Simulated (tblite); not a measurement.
## Geometry relaxation of C₆H₈OSi (part 1 of 2)

The run: geometry relaxation of C₆H₈OSi. Method and program: GFN2-xTB geometry optimisation, gas phase (tblite 0.8.0).

It belongs to a series of runs on one base structure; here: H on Si replaced by 2-furyl.

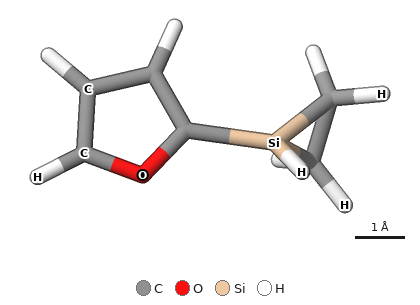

Figure 1. The input geometry (stick view, seen at a tilt). Bond lengths as drawn: C–C 1.38 to 1.49 Å, C–H 1.08 to 1.13 Å, C–O 1.30 to 1.31 Å, C–Si 1.83 to 1.88 Å and H–Si 1.45 Å.

**The input**
```
{"job": {"kind": "relax", "xc": "GFN2-xTB", "basis": "xTB"}, "charge": 0, "multiplicity": 1}
C      2.650700    -0.644900     0.062200
C      2.723900     0.582900    -0.587200
O      1.564500     1.157600    -0.512200
C      0.703000     0.394200     0.123500
Si    -1.043000     0.858000     0.429800
C     -2.208700     0.110600    -0.847800
C     -2.359800    -0.420900     0.537200
C      1.352200    -0.768400     0.525600
H      3.433200    -1.379300     0.195700
H      3.646900     0.927100    -1.028300
H     -1.368200     2.162300     0.972000
H     -1.760600    -0.612300    -1.568000
H     -2.919800     0.858400    -1.248200
H     -2.060500    -1.479200     0.761800
H     -3.296800    -0.125000     1.092600
H      0.935600    -1.612100     1.079900
```

The first line tells a small driver script what to run in tblite; the rest is the geometry in Å.

Hardware: 1 CPU thread, shared host.

Command:
```bash
OMP_NUM_THREADS=1 python <driver script> task.json out
```

**The program's output**
```
step      E/eV     max force
  0    -615.47463    3.139
  1    -615.77255    0.854
  2    -615.82228    0.726
  3    -615.89933    0.945
  4    -615.93237    0.713
  5    -615.96273    0.465
  6    -615.97437    0.358
  7    -615.98369    0.339
  8    -615.98996    0.273
  9    -615.99591    0.195
 10    -616.00114    0.197
 11    -616.00524    0.184
 12    -616.00821    0.127
 13    -616.01071    0.140
 14    -616.01279    0.114
 15    -616.01414    0.092
 16    -616.01501    0.068
 17    -616.01583    0.076
 18    -616.01687    0.095
 19    -616.01792    0.092
 20    -616.01873    0.060
 21    -616.01938    0.064
 22    -616.02013    0.083
 23    -616.02113    0.107
 24    -616.02220    0.090
 25    -616.02310    0.068
 26    -616.02379    0.062
 27    -616.02436    0.069
 28    -616.02487    0.058
 29    -616.02532    0.047
 30    -616.02578    0.048
 31    -616.02635    0.076
 32    -616.02703    0.086
 33    -616.02777    0.065
 34    -616.02849    0.069
 35    -616.02914    0.059
 36    -616.02971    0.069
 37    -616.03021    0.066
 38    -616.03068    0.056
 39    -616.03119    0.058
 40    -616.03182    0.067
 41    -616.03258    0.064
 42    -616.03343    0.069
 43    -616.03431    0.073
 44    -616.03509    0.069
 45    -616.03567    0.068
 46    -616.03606    0.053
 47    -616.03636    0.043
 48    -616.03660    0.036
 49    -616.03680    0.032
 50    -616.03695    0.030
 51    -616.03708    0.025
 52    -616.03720    0.028
 53    -616.03732    0.023
 54    -616.03741    0.023
 55    -616.03749    0.022
 56    -616.03758    0.027
 57    -616.03769    0.028
 58    -616.03779    0.025
 59    -616.03788    0.025
 60    -616.03797    0.025
 61    -616.03807    0.031
 62    -616.03822    0.033
 63    -616.03842    0.042
 64    -616.03866    0.040
 65    -616.03892    0.043
 66    -616.03919    0.044
 67    -616.03950    0.044
 68    -616.03989    0.056
 69    -616.04037    0.050
 70    -616.04096    0.060
 71    -616.04157    0.065
 72    -616.04209    0.063
 73    -616.04254    0.087
 74    -616.04311    0.079
 75    -616.04408    0.060
 76    -616.04506    0.086
 77    -616.04601    0.086
 78    -616.04703    0.084
 79    -616.04807    0.072
 80    -616.04921    0.068
 81    -616.05099    0.111
 82    -616.05186    0.072
 83    -616.05307    0.077
 84    -616.05466    0.088
 85    -616.05637    0.103
 86    -616.05805    0.116
 87    -616.05433    0.288
 88    -616.05938    0.093
 89    -616.05991    0.073
 90    -616.06074    0.070
 91    -616.06140    0.103
 92    -616.06203    0.051
 93    -616.06234    0.038
 94    -616.06257    0.028
 95    -616.06271    0.027
 96    -616.06285    0.027
 97    -616.06297    0.024
 98    -616.06305    0.023
 99    -616.06314    0.021
100    -616.06327    0.032
101    -616.06343    0.032
102    -616.06357    0.024
103    -616.06368    0.037
104    -616.06380    0.034
105    -616.06393    0.027
106    -616.06407    0.026
107    -616.06414    0.023
108    -616.06423    0.018
109    -616.06430    0.020
110    -616.06439    0.026
111    -616.06452    0.029
112    -616.06467    0.027
113    -616.06481    0.021
114    -616.06488    0.020
115    -616.06493    0.015
116    -616.06496    0.011
117    -616.06500    0.010
```

**Trajectory as extended XYZ (Å, eV, eV/Å), 30 of the 118 frames kept, from step=0 to step=117**
```
16
Properties=species:S:1:pos:R:3:forces:R:3 step=0 energy=-615.47463
C     2.6507   -0.6449    0.0622    0.9280  -0.0180  -0.3280
C     2.7239    0.5829   -0.5872    1.7030  -2.4950   0.8520
O     1.5645    1.1576   -0.5122   -0.5650   2.4030  -1.0590
C     0.7030    0.3942    0.1235    0.0560  -1.6500   1.1410
Si   -1.0430    0.8580    0.4298    0.3850   1.1090  -0.1410
C    -2.2087    0.1106   -0.8478    0.4630   0.4410  -1.5600
C    -2.3598   -0.4209    0.5372   -1.4770  -1.3830   2.0740
C     1.3522   -0.7684    0.5256   -0.7920  -0.1970   0.2940
H     3.4332   -1.3793    0.1957   -0.1010   0.3120  -0.1370
H     3.6469    0.9271   -1.0283   -0.6510   0.6320  -0.1480
H    -1.3682    2.1623    0.9720    0.0850   0.1220  -0.0060
H    -1.7606   -0.6123   -1.5680   -0.7280   0.8330   0.3730
H    -2.9198    0.8584   -1.2482    0.1160  -1.2030   0.1490
H    -2.0605   -1.4792    0.7618   -0.6050   1.0410  -0.4920
H    -3.2968   -0.1250    1.0926    1.0220  -0.5600  -0.6630
H     0.9356   -1.6121    1.0799    0.1600   0.6110  -0.3490
16
Properties=species:S:1:pos:R:3:forces:R:3 step=4 energy=-615.93237
C     2.6740   -0.6814    0.0689    0.1400   0.3370  -0.2090
C     2.7606    0.5259   -0.5603    0.1350  -0.2610   0.0590
O     1.5898    1.1668   -0.5207   -0.1560   0.0710   0.1960
C     0.7201    0.3757    0.1625   -0.0130   0.1180  -0.0150
Si   -1.0451    0.8981    0.4093    0.5780   0.3290   0.2560
C    -2.1761    0.1341   -0.8444   -0.3390  -0.0390  -0.3070
C    -2.3697   -0.4198    0.5721    0.1200   0.0670   0.0470
C     1.3533   -0.7764    0.5287   -0.0050  -0.1730   0.1870
H     3.4591   -1.3844    0.1884    0.2570  -0.2880   0.0330
H     3.5980    0.9850   -1.0460   -0.0750   0.1510  -0.0720
H    -1.3581    2.1924    0.9766    0.0850   0.1510  -0.0070
H    -1.8098   -0.5673   -1.5706    0.0870  -0.1300  -0.1620
H    -2.9439    0.7617   -1.2527   -0.4690  -0.0830  -0.0540
H    -2.1071   -1.4491    0.7306    0.0030  -0.2080  -0.0820
H    -3.2822   -0.1617    1.0740   -0.2340   0.0390   0.0390
H     0.9294   -1.5908    1.0722   -0.1140  -0.0840   0.0910
16
Properties=species:S:1:pos:R:3:forces:R:3 step=8 energy=-615.98996
C     2.6969   -0.6919    0.0666   -0.0540   0.0180   0.0260
C     2.7732    0.5169   -0.5582   -0.0430   0.0150   0.0680
O     1.6011    1.1653   -0.4947    0.0120  -0.0740   0.0910
C     0.7356    0.3707    0.1811   -0.0010  -0.0710   0.1040
Si   -1.0258    0.9239    0.4096   -0.2190  -0.0720  -0.1470
C    -2.1930    0.1445   -0.8545   -0.0460   0.0140   0.0440
C    -2.3553   -0.4060    0.5781   -0.0460  -0.0120  -0.1570
C     1.3692   -0.7887    0.5443    0.0720   0.0680  -0.0320
H     3.4852   -1.4100    0.1860   -0.0620   0.0400  -0.0520
H     3.5743    1.0205   -1.0610    0.0550  -0.0280  -0.0160
H    -1.3384    2.2288    0.9776    0.1370  -0.0380  -0.0740
H    -1.8151   -0.5638   -1.5858   -0.0240   0.1180   0.1180
H    -3.0179    0.7165   -1.2578   -0.0580  -0.0940   0.0820
H    -2.1201   -1.4542    0.7080    0.0690   0.0640  -0.0180
H    -3.2925   -0.1672    1.0665    0.1130   0.0530  -0.0370
H     0.9150   -1.5964    1.0828    0.0950  -0.0020   0.0000
16
Properties=species:S:1:pos:R:3:forces:R:3 step=12 energy=-616.00821
C     2.7027   -0.6908    0.0688   -0.0520   0.0200   0.0250
C     2.7745    0.5222   -0.5479   -0.0270   0.0010   0.0560
O     1.6001    1.1629   -0.4670   -0.0280   0.0730  -0.0350
C     0.7343    0.3625    0.2047    0.0020   0.0500  -0.0330
Si   -1.0381    0.9246    0.3874    0.1220   0.0060   0.0030
C    -2.2179    0.1513   -0.8605   -0.0050   0.0040  -0.0190
C    -2.3581   -0.4081    0.5601    0.0400   0.0120   0.1000
C     1.3805   -0.7925    0.5548   -0.0640   0.0040   0.0020
H     3.4840   -1.4152    0.1742    0.0180   0.0060  -0.0360
H     3.5728    1.0229   -1.0653   -0.0540  -0.0440   0.0660
H    -1.3008    2.2358    0.9604    0.0640  -0.0170  -0.0630
H    -1.8157   -0.5476   -1.5783   -0.0350   0.0050  -0.1220
H    -3.0699    0.6885   -1.2465   -0.0350   0.0060  -0.0330
H    -2.1072   -1.4491    0.6953    0.0110  -0.0260  -0.0080
H    -3.2804   -0.1554    1.0591   -0.0350  -0.0170   0.0550
H     0.9315   -1.6031    1.0892    0.0770  -0.0840   0.0420
16
Properties=species:S:1:pos:R:3:forces:R:3 step=16 energy=-616.01501
C     2.6974   -0.6889    0.0746    0.0120   0.0050  -0.0060
C     2.7691    0.5263   -0.5350    0.0100   0.0050  -0.0220
O     1.5968    1.1689   -0.4591   -0.0060  -0.0380   0.0270
C     0.7338    0.3642    0.2097   -0.0220  -0.0540  -0.0010
Si   -1.0337    0.9232    0.3756   -0.0500   0.0140  -0.0020
C    -2.2279    0.1533   -0.8636   -0.0050  -0.0220  -0.0020
C    -2.3531   -0.4061    0.5639   -0.0050  -0.0090  -0.0310
C     1.3759   -0.7940    0.5594    0.0290  -0.0130   0.0010
H     3.4826   -1.4124    0.1628   -0.0090   0.0120   0.0050
H     3.5666    1.0175   -1.0557    0.0370   0.0370   0.0190
H    -1.2725    2.2375    0.9414    0.0220   0.0580  -0.0260
H    -1.8259   -0.5369   -1.5934   -0.0610  -0.0020  -0.0310
H    -3.0924    0.6775   -1.2451    0.0360   0.0290   0.0140
H    -2.1001   -1.4488    0.6899   -0.0050   0.0070   0.0190
H    -3.2767   -0.1551    1.0658    0.0370  -0.0400   0.0300
H     0.9524   -1.6172    1.0975   -0.0200   0.0110   0.0040
16
Properties=species:S:1:pos:R:3:forces:R:3 step=20 energy=-616.01873
C     2.6979   -0.6861    0.0763    0.0130  -0.0180  -0.0010
C     2.7671    0.5298   -0.5315    0.0040  -0.0080   0.0260
O     1.5912    1.1657   -0.4507   -0.0210  -0.0080  -0.0340
C     0.7282    0.3531    0.2107    0.0060   0.0240   0.0120
Si   -1.0386    0.9256    0.3684    0.0520   0.0050  -0.0120
C    -2.2349    0.1499   -0.8676   -0.0130   0.0230   0.0020
C    -2.3506   -0.4083    0.5621   -0.0120  -0.0170  -0.0140
C     1.3781   -0.8002    0.5626   -0.0180   0.0020  -0.0220
H     3.4819   -1.4090    0.1581    0.0490  -0.0260   0.0230
H     3.5709    1.0246   -1.0420   -0.0340   0.0300   0.0280
H    -1.2495    2.2546    0.9207    0.0030  -0.0240  -0.0510
H    -1.8497   -0.5337   -1.6134   -0.0270  -0.0190   0.0450
H    -3.0970    0.6830   -1.2408   -0.0090   0.0390   0.0350
H    -2.0955   -1.4493    0.6922    0.0420  -0.0200  -0.0070
H    -3.2669   -0.1662    1.0796   -0.0230   0.0060  -0.0110
H     0.9599   -1.6244    1.1039   -0.0130   0.0100  -0.0180
16
Properties=species:S:1:pos:R:3:forces:R:3 step=24 energy=-616.02220
C     2.7021   -0.6894    0.0786   -0.0090   0.0080   0.0210
C     2.7656    0.5309   -0.5222    0.0040  -0.0040  -0.0200
O     1.5849    1.1593   -0.4509    0.0680   0.0150   0.0260
C     0.7266    0.3460    0.2127    0.0260  -0.0350  -0.0600
Si   -1.0358    0.9243    0.3573   -0.0490  -0.0680   0.0050
C    -2.2450    0.1527   -0.8685   -0.0080  -0.0130   0.0260
C    -2.3497   -0.4128    0.5585    0.0350   0.0470   0.0680
C     1.3788   -0.8069    0.5594    0.0340  -0.0180   0.0110
H     3.4924   -1.4100    0.1614   -0.0430   0.0510   0.0190
H     3.5658    1.0419   -1.0207    0.0080   0.0060  -0.0020
H    -1.2270    2.2654    0.8842   -0.0190  -0.0140  -0.0310
H    -1.8818   -0.5365   -1.6188   -0.0080  -0.0030   0.0020
H    -3.1045    0.7013   -1.2247   -0.0200   0.0110   0.0240
H    -2.0792   -1.4521    0.6906   -0.0040   0.0530  -0.0460
H    -3.2620   -0.1765    1.0875    0.0020  -0.0110  -0.0280
H     0.9614   -1.6285    1.1040   -0.0170  -0.0260  -0.0150
16
Properties=species:S:1:pos:R:3:forces:R:3 step=28 energy=-616.02487
C     2.7051   -0.6890    0.0836    0.0190   0.0170   0.0030
C     2.7681    0.5314   -0.5169    0.0260   0.0220   0.0230
O     1.5873    1.1565   -0.4469   -0.0230   0.0010  -0.0070
C     0.7274    0.3355    0.2042   -0.0110   0.0060   0.0020
Si   -1.0334    0.9167    0.3496    0.0400   0.0390  -0.0140
C    -2.2560    0.1530   -0.8652   -0.0030   0.0090  -0.0010
C    -2.3464   -0.4103    0.5643   -0.0350  -0.0110  -0.0270
C     1.3815   -0.8143    0.5579   -0.0150   0.0030  -0.0180
H     3.4965   -1.4040    0.1691    0.0290  -0.0170   0.0260
H     3.5656    1.0558   -1.0045    0.0460  -0.0260  -0.0130
H    -1.2137    2.2690    0.8483   -0.0250   0.0000  -0.0040
H    -1.9102   -0.5388   -1.6215   -0.0220   0.0100   0.0020
H    -3.1128    0.7169   -1.2059   -0.0070  -0.0260   0.0170
H    -2.0661   -1.4468    0.6816   -0.0090  -0.0150   0.0030
H    -3.2605   -0.1859    1.0914   -0.0210   0.0040   0.0390
H     0.9601   -1.6366    1.0995    0.0090  -0.0160  -0.0330
16
Properties=species:S:1:pos:R:3:forces:R:3 step=32 energy=-616.02703
C     2.7134   -0.6850    0.0911    0.0040  -0.0220   0.0110
C     2.7772    0.5381   -0.5048   -0.0080  -0.0190   0.0130
O     1.5895    1.1547   -0.4448    0.0540   0.0040  -0.0240
C     0.7279    0.3263    0.1949    0.0260   0.0220  -0.0090
Si   -1.0289    0.9157    0.3378   -0.0770  -0.0390   0.0020
C    -2.2676    0.1555   -0.8613   -0.0290  -0.0030  -0.0100
C    -2.3501   -0.4084    0.5658    0.0350   0.0010   0.0310
C     1.3842   -0.8211    0.5508    0.0320   0.0060  -0.0190
H     3.5061   -1.3997    0.1847    0.0030   0.0260   0.0140
H     3.5786    1.0597   -0.9929   -0.0200  -0.0240   0.0330
H    -1.2096    2.2743    0.8142   -0.0150   0.0230   0.0180
H    -1.9432   -0.5376   -1.6244    0.0000  -0.0110  -0.0130
H    -3.1262    0.7234   -1.1840   -0.0450   0.0310  -0.0290
H    -2.0591   -1.4435    0.6732   -0.0280  -0.0060   0.0290
H    -3.2621   -0.1938    1.1048    0.0480   0.0070  -0.0080
H     0.9624   -1.6497    1.0835    0.0190   0.0050  -0.0400
16
Properties=species:S:1:pos:R:3:forces:R:3 step=36 energy=-616.02971
C     2.7241   -0.6832    0.1011   -0.0130   0.0010  -0.0060
C     2.7902    0.5411   -0.4901    0.0170  -0.0170  -0.0340
O     1.6015    1.1547   -0.4485   -0.0090   0.0030   0.0230
C     0.7320    0.3238    0.1798   -0.0160   0.0000  -0.0210
Si   -1.0313    0.9116    0.3266    0.0580   0.0230  -0.0290
C    -2.2877    0.1571   -0.8590   -0.0220  -0.0090   0.0090
C    -2.3504   -0.4079    0.5711   -0.0010  -0.0150  -0.0280
C     1.3894   -0.8242    0.5376   -0.0360   0.0130   0.0150
H     3.5203   -1.3907    0.2092    0.0100  -0.0030   0.0060
H     3.5952    1.0552   -0.9760    0.0290   0.0430   0.0180
H    -1.2167    2.2795    0.7863    0.0110  -0.0490   0.0120
H    -1.9775   -0.5382   -1.6274   -0.0220   0.0170   0.0090
H    -3.1477    0.7343   -1.1676    0.0050  -0.0220  -0.0130
H    -2.0611   -1.4437    0.6728   -0.0070  -0.0200   0.0210
H    -3.2559   -0.1974    1.1205    0.0220   0.0340   0.0130
H     0.9679   -1.6631    1.0522   -0.0240   0.0020   0.0030
16
Properties=species:S:1:pos:R:3:forces:R:3 step=40 energy=-616.03182
C     2.7300   -0.6829    0.1084    0.0120   0.0090  -0.0080
C     2.8019    0.5412   -0.4831   -0.0140   0.0420   0.0410
O     1.6115    1.1547   -0.4474    0.0050  -0.0010  -0.0500
C     0.7344    0.3194    0.1632    0.0320  -0.0100   0.0010
Si   -1.0268    0.9079    0.3047   -0.0420  -0.0470  -0.0240
C    -2.3100    0.1571   -0.8559    0.0340  -0.0010  -0.0190
C    -2.3475   -0.4101    0.5716    0.0110   0.0230   0.0350
C     1.3893   -0.8271    0.5294    0.0400  -0.0290  -0.0370
H     3.5325   -1.3826    0.2298   -0.0390  -0.0080  -0.0040
H     3.6129    1.0660   -0.9505   -0.0100  -0.0020   0.0310
H    -1.2122    2.2747    0.7606    0.0120  -0.0040   0.0300
H    -2.0173   -0.5354   -1.6314    0.0060  -0.0330  -0.0280
H    -3.1693    0.7401   -1.1545   -0.0150  -0.0140   0.0230
H    -2.0623   -1.4478    0.6766   -0.0100   0.0180  -0.0220
H    -3.2406   -0.1922    1.1380    0.0130   0.0310   0.0200
H     0.9658   -1.6742    1.0291   -0.0340   0.0250   0.0140
16
Properties=species:S:1:pos:R:3:forces:R:3 step=44 energy=-616.03509
C     2.7411   -0.6785    0.1164    0.0000  -0.0020   0.0280
C     2.8199    0.5505   -0.4649    0.0190  -0.0190   0.0220
O     1.6256    1.1551   -0.4600   -0.0080  -0.0120   0.0260
C     0.7428    0.3127    0.1324   -0.0420  -0.0080  -0.0540
Si   -1.0206    0.8945    0.2679    0.0260   0.0350   0.0400
C    -2.3359    0.1529   -0.8563   -0.0350  -0.0440   0.0060
C    -2.3424   -0.4085    0.5780   -0.0090   0.0100  -0.0350
C     1.3930   -0.8347    0.5055   -0.0290   0.0340  -0.0160
H     3.5413   -1.3745    0.2612    0.0150  -0.0230  -0.0240
H     3.6416    1.0819   -0.9042   -0.0030   0.0060   0.0080
H    -1.2081    2.2565    0.7395    0.0270   0.0040   0.0150
H    -2.0719   -0.5418   -1.6410    0.0010  -0.0380   0.0160
H    -3.1997    0.7419   -1.1310    0.0080  -0.0090   0.0160
H    -2.0712   -1.4504    0.6793   -0.0150   0.0270  -0.0160
H    -3.2136   -0.1694    1.1704    0.0100  -0.0010  -0.0160
H     0.9505   -1.6795    0.9954    0.0360   0.0390  -0.0160
16
Properties=species:S:1:pos:R:3:forces:R:3 step=48 energy=-616.03660
C     2.7460   -0.6772    0.1243   -0.0040   0.0060  -0.0040
C     2.8287    0.5536   -0.4522   -0.0050   0.0130   0.0000
O     1.6319    1.1551   -0.4623    0.0160   0.0150  -0.0150
C     0.7419    0.3084    0.1112    0.0150   0.0030  -0.0090
Si   -1.0186    0.8920    0.2539   -0.0260  -0.0040  -0.0240
C    -2.3500    0.1473   -0.8562    0.0220   0.0230   0.0000
C    -2.3411   -0.4063    0.5772    0.0020  -0.0040   0.0230
C     1.3923   -0.8349    0.4930    0.0080  -0.0130  -0.0010
H     3.5460   -1.3749    0.2695   -0.0190   0.0060  -0.0040
H     3.6519    1.0908   -0.8811    0.0080   0.0010   0.0130
H    -1.1977    2.2520    0.7319    0.0180   0.0220   0.0120
H    -2.0969   -0.5509   -1.6420   -0.0080  -0.0160   0.0280
H    -3.2145    0.7400   -1.1180   -0.0020  -0.0020  -0.0180
H    -2.0758   -1.4484    0.6770    0.0040  -0.0170   0.0070
H    -3.2009   -0.1594    1.1816   -0.0230  -0.0040  -0.0100
H     0.9491   -1.6782    0.9807   -0.0060  -0.0280   0.0010
16
Properties=species:S:1:pos:R:3:forces:R:3 step=52 energy=-616.03720
C     2.7474   -0.6750    0.1272   -0.0020   0.0000  -0.0110
C     2.8335    0.5569   -0.4465    0.0030  -0.0020  -0.0050
O     1.6365    1.1567   -0.4664   -0.0170  -0.0090   0.0070
C     0.7428    0.3071    0.0984   -0.0090   0.0010   0.0190
Si   -1.0186    0.8916    0.2450    0.0210   0.0080   0.0160
C    -2.3548    0.1468   -0.8551   -0.0180  -0.0180   0.0080
C    -2.3407   -0.4058    0.5804   -0.0020   0.0120  -0.0060
C     1.3915   -0.8362    0.4857   -0.0070   0.0050  -0.0090
H     3.5456   -1.3735    0.2742    0.0030  -0.0010   0.0060
H     3.6603    1.0952   -0.8666    0.0100   0.0040   0.0080
H    -1.1903    2.2522    0.7295    0.0150  -0.0090  -0.0070
H    -2.1111   -0.5593   -1.6364    0.0070  -0.0010   0.0020
H    -3.2197    0.7403   -1.1152    0.0020  -0.0080  -0.0120
H    -2.0777   -1.4497    0.6780   -0.0030   0.0210   0.0090
H    -3.1998   -0.1565    1.1853   -0.0040  -0.0100  -0.0020
H     0.9476   -1.6818    0.9709    0.0010   0.0090  -0.0230
16
Properties=species:S:1:pos:R:3:forces:R:3 step=56 energy=-616.03758
C     2.7474   -0.6743    0.1257    0.0020  -0.0070  -0.0010
C     2.8349    0.5588   -0.4448   -0.0080  -0.0020   0.0000
O     1.6365    1.1572   -0.4666    0.0140   0.0150   0.0100
C     0.7424    0.3070    0.0965    0.0050   0.0010  -0.0110
Si   -1.0180    0.8923    0.2427   -0.0230  -0.0130  -0.0040
C    -2.3585    0.1445   -0.8536    0.0210   0.0080  -0.0110
C    -2.3413   -0.4029    0.5823   -0.0130  -0.0020   0.0090
C     1.3908   -0.8367    0.4806    0.0050  -0.0060  -0.0020
H     3.5446   -1.3733    0.2762    0.0060   0.0020  -0.0020
H     3.6652    1.0983   -0.8577   -0.0150   0.0030   0.0030
H    -1.1805    2.2527    0.7282    0.0020   0.0070  -0.0060
H    -2.1148   -0.5647   -1.6319    0.0120  -0.0030  -0.0070
H    -3.2228    0.7369   -1.1179    0.0020  -0.0050   0.0020
H    -2.0785   -1.4462    0.6810    0.0090   0.0000   0.0110
H    -3.2019   -0.1572    1.1858   -0.0080   0.0130   0.0160
H     0.9469   -1.6835    0.9621   -0.0100  -0.0120  -0.0080
```

Run time: the GFN2-xTB geometry optimisation behind this (16 atoms in its input) took 1.4 s of wall time on one thread of Arm Neoverse N1, with a peak memory of 0.18 GiB. The machine was shared, so the time is rough.
